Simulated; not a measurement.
**Pulling apart: apex to apex contact, between Al (111) faces with adatoms**

Wanted: the geometry, energy and conductance at each step of a pull.

Method: DFT PBE, plane waves, PAW; relaxation of a junction, electrodes held but for their tips, in the first sound run; inputs show where later runs differ.

### 1. Starting point

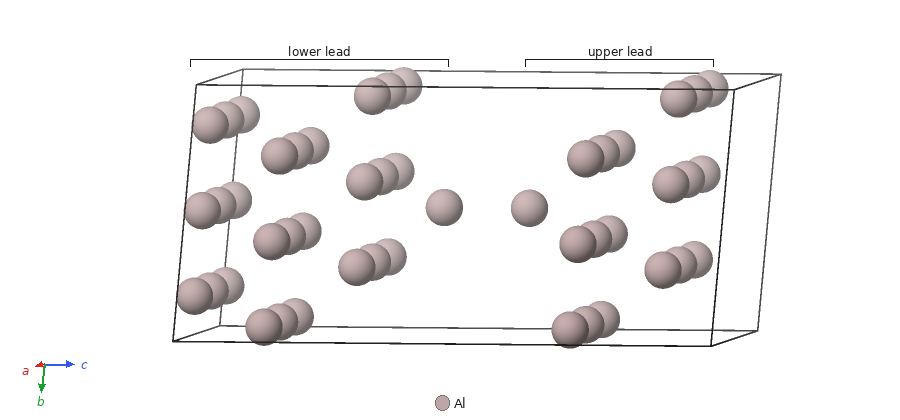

Start, viewed from the side, with the c axis across the page; aluminium light grey.

The cell holds 47 atoms: 47 Al. Its edges and angles: a = 8.570 Å, b = 8.570 Å, c = 16.239 Å, α = 90.0°, β = 90.0°, γ = 60.0°. Electrodes: Al (111) 3x3 face with an adatom; the apex atoms were set 2.571 Å apart. Regions: lower lead, 28 atoms (28 Al); upper lead, 19 atoms (19 Al). The structure is stacked along c, and the current runs across the ab planes.

### 2. Relaxation of the scattering region, displacement 0 Å

The electrodes' tips relax, while 45 atoms stay at the lead's spacing, so that the ends still repeat as a lead.

Contents of input.yaml:

```yaml
crystal:
  lattice:
    - [8.570134188, 0.0, 0.0]
    - [4.285067094, 7.4219539206, 0.0]
    - [0.0, 0.0, 16.2394614693]
  atoms:
    - { symbol: Al, position: [0.833333333, 0.833333333, 0.0] }
    - { symbol: Al, position: [0.833333333, 0.166666667, 0.0] }
    - { symbol: Al, position: [0.833333333, 0.5, 0.0] }
    - { symbol: Al, position: [0.166666667, 0.833333333, 0.0] }
    - { symbol: Al, position: [0.166666667, 0.166666667, 0.0] }
    - { symbol: Al, position: [0.166666667, 0.5, 0.0] }
    - { symbol: Al, position: [0.5, 0.833333333, 0.0] }
    - { symbol: Al, position: [0.5, 0.166666667, 0.0] }
    - { symbol: Al, position: [0.5, 0.5, 0.0] }
    - { symbol: Al, position: [0.944444444, 0.944444444, 0.143631308] }
    - { symbol: Al, position: [0.944444444, 0.277777778, 0.143631308] }
    - { symbol: Al, position: [0.944444444, 0.611111111, 0.143631308] }
    - { symbol: Al, position: [0.277777778, 0.944444444, 0.143631308] }
    - { symbol: Al, position: [0.277777778, 0.277777778, 0.143631308] }
    - { symbol: Al, position: [0.277777778, 0.611111111, 0.143631308] }
    - { symbol: Al, position: [0.611111111, 0.944444444, 0.143631308] }
    - { symbol: Al, position: [0.611111111, 0.277777778, 0.143631308] }
    - { symbol: Al, position: [0.611111111, 0.611111111, 0.143631308] }
    - { symbol: Al, position: [0.055555556, 0.055555556, 0.287262615] }
    - { symbol: Al, position: [0.055555556, 0.388888889, 0.287262615] }
    - { symbol: Al, position: [0.055555556, 0.722222222, 0.287262615] }
    - { symbol: Al, position: [0.388888889, 0.055555556, 0.287262615] }
    - { symbol: Al, position: [0.388888889, 0.388888889, 0.287262615] }
    - { symbol: Al, position: [0.388888889, 0.722222222, 0.287262615] }
    - { symbol: Al, position: [0.722222222, 0.055555556, 0.287262615] }
    - { symbol: Al, position: [0.722222222, 0.388888889, 0.287262615] }
    - { symbol: Al, position: [0.722222222, 0.722222222, 0.287262615] }
    - { symbol: Al, position: [0.5, 0.5, 0.420839732] }
    - { symbol: Al, position: [0.5, 0.5, 0.579160268] }
    - { symbol: Al, position: [0.277777778, 0.277777778, 0.712737385] }
    - { symbol: Al, position: [0.277777778, 0.611111111, 0.712737385] }
    - { symbol: Al, position: [0.277777778, 0.944444444, 0.712737385] }
    - { symbol: Al, position: [0.611111111, 0.277777778, 0.712737385] }
    - { symbol: Al, position: [0.611111111, 0.611111111, 0.712737385] }
    - { symbol: Al, position: [0.611111111, 0.944444444, 0.712737385] }
    - { symbol: Al, position: [0.944444444, 0.277777778, 0.712737385] }
    - { symbol: Al, position: [0.944444444, 0.611111111, 0.712737385] }
    - { symbol: Al, position: [0.944444444, 0.944444444, 0.712737385] }
    - { symbol: Al, position: [0.388888889, 0.388888889, 0.856368692] }
    - { symbol: Al, position: [0.388888889, 0.722222222, 0.856368692] }
    - { symbol: Al, position: [0.388888889, 0.055555556, 0.856368692] }
    - { symbol: Al, position: [0.722222222, 0.388888889, 0.856368692] }
    - { symbol: Al, position: [0.722222222, 0.722222222, 0.856368692] }
    - { symbol: Al, position: [0.722222222, 0.055555556, 0.856368692] }
    - { symbol: Al, position: [0.055555556, 0.388888889, 0.856368692] }
    - { symbol: Al, position: [0.055555556, 0.722222222, 0.856368692] }
    - { symbol: Al, position: [0.055555556, 0.055555556, 0.856368692] }
kpoints:
  mp_grid: { grid: [2, 2, 1] }
scf:
  occupations: { method: fermi_dirac, width: 0.1 }
hamiltonian:
  xc: pbe
relax:
  constraints:
    - { sites: [0, 1, 2, 3, 4, 5, 6, 7, 8, 9, 10, 11, 12, 13, 14, 15, 16, 17, 18, 19, 20, 21, 22, 23, 24, 25, 26, 29, 30, 31, 32, 33, 34, 35, 36, 37, 38, 39, 40, 41, 42, 43, 44, 45, 46] }
  f_tol: 0.05
  max_steps: 45
```

On the command line:

```console
> dft run input.yaml --threads 16 --pin off --max-ram 61440MiB --backend cuda --events-out ev --progress --plain --runs-dir out --max-vram 78GiB
```

Numbers of over 12 decimals in the logs are rounded to 6 here.

What it wrote:

```text
Engine: dft, aarch64-unknown-linux-gnu
Pseudopotentials: kind: paw
Pseudopotential: Al, paw, valence charge 3, recommended cutoff 420 eV (normal), Al.paw
Functional definition: PBE
  parameter kappa = 0.804
  parameter beta = 0.066725
  exchange = pbe_x(kappa = kappa, mu = beta*pi^2/3)
  correlation = pbe_c(beta = beta)
device memory: the entry about to start is reckoned to put 5.0 GiB on a device that reports 178.8 GiB free (of which the cap on the GPU budget leaves the run 78.0 GiB)
GPU FFT provider: cuFFT
GPU libraries: cuBLAS 13.8.1, cuFFT 12.4.0, cuSOLVER 12.3.2
GPU matrix products: emulated (plane waves: as basis.precision tells), large ones in fixed point in workspaces of 1.00 GiB
Crystal: 47 atoms, lattice volume = 1032.946 Å³
Basis set: ecut = 420 eV, 20209 PW (Γ), exchange–correlation on 120×120×240 points (8 copies of the dense FFT grid, shifted against one another)
Bands: 118, of which v1, the nominal top of the filled ones, is band 71 counted from 1 (70 counted from 0)
Symmetry: 12 space group operations
Space group: P-3m1 (ITA 164), of the structure as read, at distance tolerance 1.0e-4 Å
k-points: 2 of 4
Non-local potential: Al, projectors of the file, l = 0: 2, l = 1: 2, l = 2: 1
PAW form: soft (Blöchl's): semilocal exchange-correlation on the pseudo side does not see the compensation charge
PAW one-centre angular grid: Al, 110 points (default); XC on 64 Gauss nodes
Initial density: superposition of atomic densities (neutral atoms: chi_scale 0, normalization atom), corrected by the library's trained network
Initial wavefunctions: pseudopotential atomic-orbital guess
GPU buffer pool allocated for 432000 grid points (all kernels)
GPU transforms: local potential and band sums: pruned to the plane-wave sphere, on 60×60×120
Functional: x = pbe(κ = 0.804, μ = 0.219515), c = pbe(β = 0.066725)
SCF iter   1: F=—  HF=-25256.508825 eV  |F-HF|=—  |Δ(HF+E_count)|=         —  Δρ=2.43e-3  dr2=1.84e-1  ethr=1.77e-3  ⟨swp⟩=9.0  Hψ=1412  notcnv=0  defer=2
preconditioner: auto → LDOS  [metal: Δε(μ)=0.031 eV  Ē_g=6.358 eV  σ=0.100 eV  W_gap=0.08  n_scr=136 (ndim 8)  ℏωp=13.7 eV  f_vac=0.106  D(μ)=20.96/eV (n_scr^D=134)  β→1.0]
SCF iter   2: F=—  HF=-25256.481898 eV  |F-HF|=—  |Δ(HF+E_count)|=   2.69e-2  Δρ=1.13e-3  dr2=5.94e-2  ethr=1.30e-4  ⟨swp⟩=2.5  Hψ=403  notcnv=0  defer=8
SCF iter   3: F=—  HF=-25256.474748 eV  |F-HF|=—  |Δ(HF+E_count)|=   7.15e-3  Δρ=2.48e-4  dr2=2.72e-3  ethr=4.22e-5  ⟨swp⟩=2.0  Hψ=364  notcnv=0  defer=8
SCF iter   4: F=—  HF=-25256.474501 eV  |F-HF|=—  |Δ(HF+E_count)|=   2.46e-4  Δρ=7.57e-5  dr2=3.76e-4  ethr=1.93e-6  ⟨swp⟩=2.0  Hψ=338  notcnv=0  defer=8
iter 5 did not close the SCF: its close was put off for the readings that it lacked (scf_convergence_deferred on its scf_iter line)
SCF iter   5: F=-25256.474440 eV  HF=-25256.474463 eV  |F-HF|=2.30e-5  |Δ(HF+E_count)|=   3.82e-5  Δρ=2.54e-5  dr2=3.06e-5  ethr=2.66e-7  ⟨swp⟩=2.0  Hψ=296  notcnv=0  defer=6
SCF iter   6: F=-25256.474458 eV  HF=-25256.474464 eV  |F-HF|=5.87e-6  |Δ(HF+E_count)|=   6.25e-7  Δρ=1.07e-5  dr2=7.15e-6  ethr=2.17e-8  ⟨swp⟩=2.0  Hψ=755  notcnv=0
SCF 1 converged in 6 iterations: F = -25256.474458 eV  dr2 = 7.15e-6
  greatest PAW one-centre occupation: 0.500 electrons in one spin orbital (limit 2), on the Al atom at site 28 (counted from 0), in its partial waves of l = 0
relax step   1: F+E_penalty+E_count = -25256.47445774 eV  Δ(F+E_penalty+E_count) = +0.000e0 eV  max|allowed force component| = 1.245e-1 eV/Å  Δτ_max = 0.0000 Å  (6 SCF iters, dr2 threshold 6.25e-5 eV, accepted)
device memory: the entry about to start is reckoned to put 4.9 GiB (of the 5.0 GiB reckoned in all, the device holds 0.1 GiB already) on a device that reports 181.7 GiB free (of which the cap on the GPU budget leaves the run 77.9 GiB)
GPU FFT provider: cuFFT
GPU libraries: cuBLAS 13.8.1, cuFFT 12.4.0, cuSOLVER 12.3.2
GPU matrix products: emulated (plane waves: as basis.precision tells), large ones in fixed point in workspaces of 1.00 GiB
Initial density: handed on by an earlier stage of this run
Initial wavefunctions: those handed on with the density
GPU buffer pool allocated for 432000 grid points (all kernels)
GPU transforms: local potential and band sums: pruned to the plane-wave sphere, on 60×60×120
iter 1 solved again at ethr=3.92e-7 eV; its pass at ethr=3.10e-3 eV (dr2=5.53e-4 eV) is discarded
SCF iter   1: F=—  HF=-25256.475727 eV  |F-HF|=—  |Δ(HF+E_count)|=         —  Δρ=1.41e-4  dr2=5.99e-4  ethr=3.92e-7  ⟨swp⟩=2.0  Hψ=671  notcnv=0  defer=11
preconditioner: auto → LDOS  [metal: Δε(μ)=0.055 eV  Ē_g=6.358 eV  σ=0.100 eV  W_gap=0.14  n_scr=136 (ndim 8)  ℏωp=13.7 eV  f_vac=0.101  D(μ)=21.61/eV (n_scr^D=136)  β→1.0]
SCF iter   2: F=—  HF=-25256.475495 eV  |F-HF|=—  |Δ(HF+E_count)|=   2.32e-4  Δρ=5.91e-5  dr2=8.89e-5  ethr=3.92e-7  ⟨swp⟩=2.5  Hψ=346  notcnv=0  defer=11
SCF iter   3: F=—  HF=-25256.475617 eV  |F-HF|=—  |Δ(HF+E_count)|=   1.21e-4  Δρ=1.58e-5  dr2=9.00e-6  ethr=6.31e-8  ⟨swp⟩=2.0  Hψ=350  notcnv=0  defer=11
SCF iter   4: F=—  HF=-25256.475615 eV  |F-HF|=—  |Δ(HF+E_count)|=   1.38e-6  Δρ=4.59e-6  dr2=8.56e-7  ethr=6.38e-9  ⟨swp⟩=2.0  Hψ=364  notcnv=0  defer=11
SCF iter   5: F=-25256.475615 eV  HF=-25256.475615 eV  |F-HF|=3.49e-8  |Δ(HF+E_count)|=   1.49e-7  Δρ=1.27e-6  dr2=6.73e-8  ethr=7.09e-11  ⟨swp⟩=5.0  Hψ=806  notcnv=0
SCF 2 converged in 5 iterations: F = -25256.475615 eV  dr2 = 6.73e-8
relax step   2: F+E_penalty+E_count = -25256.47561522 eV  Δ(F+E_penalty+E_count) = -1.157e-3 eV  max|allowed force component| = 9.017e-3 eV/Å  Δτ_max = 0.0100 Å  (5 SCF iters, accepted)
SCF converged after 5 iterations
Free energy (F): -25256.475615 eV
Harris-Foulkes:  -25256.475615 eV  (|F-HF|=3.49e-8)
Internal energy: -25255.791396 eV  (E = F + TS)
E sigma→0 (E₀):  -25256.133506 eV
Entropy (-TS):   -0.684219 eV (-14.558 meV/atom)
Fermi energy:    5.029227 eV
--- Per-component energies (eV) ---
  E_band       = 109.349062
  E_kinetic    = 1034.379668
  E_local      = -4200.746070  (includes V_loc(G=0)·N_el)
  E_nonlocal   = 491.944866
  E_hartree    = 2144.322737
  E_xc         = -1846.985046
  E_vxc        = -1333.154116  (∫ρ·V_xc dr)
  E_paw        = -21964.172897  (= ΣΔE_a)
  E_vpaw       = -171.712116  (= ΣTr[D̂ρ^β])
  E_aug_tail   = -0.000103  (compensation charges beyond the density's cutoff)
  E_ewald      = -914.534551
  E_smearing   = -0.684219  (= −TS)
  E_closure    = 0.000000  (closes the sum)
  Σ components = -25256.475615   (vs F -25256.475615, Δ=0.00e0)
--- Forces (eV/Å), atoms counted from 1 ---
  atom   1  Al     0.00000000    -0.00000000     0.03250323
  atom   2  Al    -0.02331134     0.04037642     0.00000000
  atom   3  Al    -0.04662267    -0.00000000     0.00000000
  atom   4  Al     0.02331134    -0.04037642    -0.00000000
  atom   5  Al     0.00000000     0.00000000    -0.03250323
  atom   6  Al     0.04662267    -0.00000000     0.00000000
  atom   7  Al    -0.02331134    -0.04037642    -0.00000000
  atom   8  Al     0.02331134     0.04037642     0.00000000
  atom   9  Al    -0.00000000     0.00000000     0.00000000
  atom  10  Al    -0.02271342    -0.01311360     0.07051255
  atom  11  Al    -0.07971325     0.04602246     0.09551196
  atom  12  Al     0.00000000     0.02622720     0.07051255
  atom  13  Al    -0.00000000    -0.09204493     0.09551196
  atom  14  Al     0.07971325     0.04602246     0.09551196
  atom  15  Al    -0.11935705     0.06891082     0.22232582
  atom  16  Al     0.02271342    -0.01311360     0.07051255
  atom  17  Al     0.00000000    -0.13782165     0.22232582
  atom  18  Al     0.11935705     0.06891082     0.22232582
  atom  19  Al    -0.02921670    -0.01686827     0.01954661
  atom  20  Al    -0.00000000     0.03373654     0.01954661
  atom  21  Al    -0.04259323     0.02459121    -0.01826691
  atom  22  Al     0.02921670    -0.01686827     0.01954661
  atom  23  Al    -0.32610828    -0.18827870     0.07600315
  atom  24  Al    -0.00000000     0.37655740     0.07600315
  atom  25  Al     0.00000000    -0.04918242    -0.01826691
  atom  26  Al     0.32610828    -0.18827870     0.07600315
  atom  27  Al     0.04259323     0.02459121    -0.01826691
  atom  28  Al    -0.00000000     0.00000000     0.00901697
  atom  29  Al     0.00000000    -0.00000000    -0.00901697
  atom  30  Al    -0.04259323    -0.02459121     0.01826691
  atom  31  Al    -0.32610828     0.18827870    -0.07600315
  atom  32  Al    -0.00000000     0.04918242     0.01826691
  atom  33  Al    -0.00000000    -0.37655740    -0.07600315
  atom  34  Al     0.32610828     0.18827870    -0.07600315
  atom  35  Al    -0.02921670     0.01686827    -0.01954661
  atom  36  Al     0.04259323    -0.02459121     0.01826691
  atom  37  Al     0.00000000    -0.03373654    -0.01954661
  atom  38  Al     0.02921670     0.01686827    -0.01954661
  atom  39  Al    -0.11935705    -0.06891082    -0.22232582
  atom  40  Al     0.00000000     0.13782165    -0.22232582
  atom  41  Al    -0.02271342     0.01311360    -0.07051255
  atom  42  Al     0.11935705    -0.06891082    -0.22232582
  atom  43  Al    -0.07971325    -0.04602246    -0.09551196
  atom  44  Al    -0.00000000     0.09204493    -0.09551196
  atom  45  Al     0.00000000    -0.02622720    -0.07051255
  atom  46  Al     0.07971325    -0.04602246    -0.09551196
  atom  47  Al     0.02271342     0.01311360    -0.07051255
  max |Σ_I F_I| component: 7.81e-17 eV/Å
--- Relaxed structure (2 steps of the walk, 2 accepted, 0 SCFs on fresh bases) ---
  F+E_penalty+E_count = -25256.47561522 eV   max|allowed force component| = 9.017e-3 eV/Å
  atoms:
    - { symbol: Al, position: [0.833333, 0.833333, 0.0] }
    - { symbol: Al, position: [0.833333, 0.166667, 0.0] }
    - { symbol: Al, position: [0.833333, 0.500000, 0.0] }
    - { symbol: Al, position: [0.166666667, 0.833333, 0.0] }
    - { symbol: Al, position: [0.166667, 0.166667, 0.0] }
    - { symbol: Al, position: [0.166667, 0.500000, 0.0] }
    - { symbol: Al, position: [0.500000, 0.833333, 0.0] }
    - { symbol: Al, position: [0.500000, 0.166667, 0.0] }
    - { symbol: Al, position: [0.5, 0.500000, 0.0] }
    - { symbol: Al, position: [0.944444, 0.944444, 0.143631308] }
    - { symbol: Al, position: [0.944444, 0.277778, 0.143631308] }
    - { symbol: Al, position: [0.944444, 0.611111, 0.143631308] }
    - { symbol: Al, position: [0.277778, 0.944444, 0.143631308] }
    - { symbol: Al, position: [0.277778, 0.277778, 0.143631308] }
    - { symbol: Al, position: [0.277777778, 0.611111, 0.143631308] }
    - { symbol: Al, position: [0.611111, 0.944444, 0.143631308] }
    - { symbol: Al, position: [0.611111111, 0.277778, 0.143631308] }
    - { symbol: Al, position: [0.611111111, 0.611111, 0.143631308] }
    - { symbol: Al, position: [0.055556, 0.055556, 0.287262615] }
    - { symbol: Al, position: [0.055556, 0.388889, 0.287262615] }
    - { symbol: Al, position: [0.055556, 0.722222, 0.287262615] }
    - { symbol: Al, position: [0.388889, 0.055556, 0.287262615] }
    - { symbol: Al, position: [0.388889, 0.388889, 0.287262615] }
    - { symbol: Al, position: [0.388889, 0.722222, 0.287262615] }
    - { symbol: Al, position: [0.722222222, 0.055555556, 0.287262615] }
    - { symbol: Al, position: [0.722222, 0.388889, 0.287262615] }
    - { symbol: Al, position: [0.722222222, 0.722222, 0.287262615] }
    - { symbol: Al, position: [0.5, 0.500000, 0.420221] }
    - { symbol: Al, position: [0.5, 0.500000, 0.579779] }
    - { symbol: Al, position: [0.277778, 0.277778, 0.712737] }
    - { symbol: Al, position: [0.277777778, 0.611111, 0.712737] }
    - { symbol: Al, position: [0.277778, 0.944444, 0.712737] }
    - { symbol: Al, position: [0.611111111, 0.277778, 0.712737] }
    - { symbol: Al, position: [0.611111111, 0.611111, 0.712737] }
    - { symbol: Al, position: [0.611111, 0.944444, 0.712737] }
    - { symbol: Al, position: [0.944444, 0.277778, 0.712737] }
    - { symbol: Al, position: [0.944444, 0.611111, 0.712737] }
    - { symbol: Al, position: [0.944444, 0.944444, 0.712737] }
    - { symbol: Al, position: [0.388889, 0.388889, 0.856368692] }
    - { symbol: Al, position: [0.388889, 0.722222, 0.856368692] }
    - { symbol: Al, position: [0.388889, 0.055556, 0.856368692] }
    - { symbol: Al, position: [0.722222, 0.388889, 0.856368692] }
    - { symbol: Al, position: [0.722222222, 0.722222, 0.856368692] }
    - { symbol: Al, position: [0.722222222, 0.055555556, 0.856368692] }
    - { symbol: Al, position: [0.055556, 0.388889, 0.856368692] }
    - { symbol: Al, position: [0.055556, 0.722222, 0.856368692] }
    - { symbol: Al, position: [0.055556, 0.055556, 0.856368692] }
```

Elapsed: 1.9 s, on 1 × NVIDIA GB200 with 16 threads of Arm Neoverse V2, shared host; peak memory 1.2 GiB; 2.7 s of CPU time.

Step by step:

| step | energy less that of the first step (eV) | largest force component (eV/Å) |
| --- | --- | --- |
| 1 | 0.0000 | 0.1245 |
| 2 | -0.0012 | 0.0090 |

Forces are held to the 12 operations that the run works with; a distortion that breaks them can't arise in this run.

The atoms that moved most (Å):

```csv
atom,dx,dy,dz,length
Al28,0.000,0.000,-0.010,0.010
Al29,0.000,0.000,0.010,0.010
```

Numbers from this step:

* energy at zero smearing: -25256.1335 eV

The largest force component on a free atom ends at 0.009 eV/Å, under the limit of 0.05. The apex atoms end 2.59 Å apart.

(Continued in part 2 of 6.)

[Logs are printed without paths, hosts, clocks, repeated set-up lines and the standing remarks that a program may print on its own settings, such as how far it seeks lower states.]

[Hosts, paths, dates, database ids (printed as entryN), source tags and the programs' standing remarks are cut or masked in the printed files.]
